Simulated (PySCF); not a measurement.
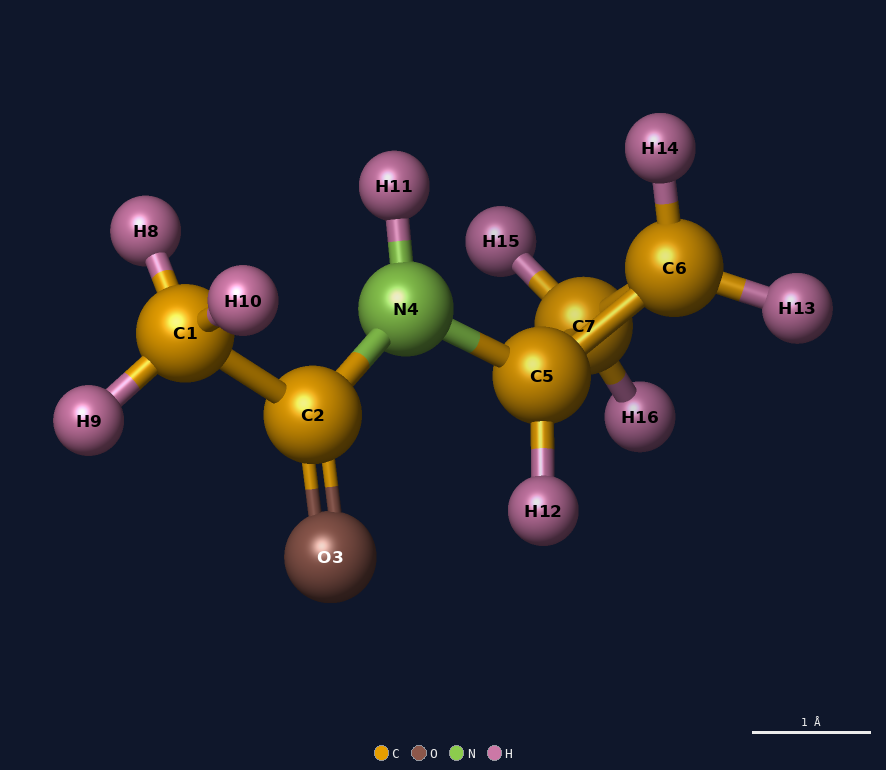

Numbered structure. Geometry: a frame of a GFN2-xTB molecular-dynamics simulation, not a minimum.

Which atoms are bonded, and how long are the bonds?

```
  bond  length (Å)   order
 C1–C2       1.502  single
 C1–H8       1.041  single
 C1–H9       1.121  single
C1–H10       1.065  single
 C2–O3       1.219  double
 C2–N4       1.443  single
 N4–C5       1.427  single
N4–H11       1.045  single
 C5–C6       1.464  single
 C5–C7       1.452  single
C5–H12       1.157  single
 C6–C7       1.455  single
C6–H13       1.101  single
C6–H14       1.049  single
C7–H15       1.154  single
C7–H16       1.131  single
```

Time and hardware: the PBE0/pcSseg-1 NMR shielding run behind this (16 atoms in its input) took 53 s of wall time on one thread (processor not recorded).
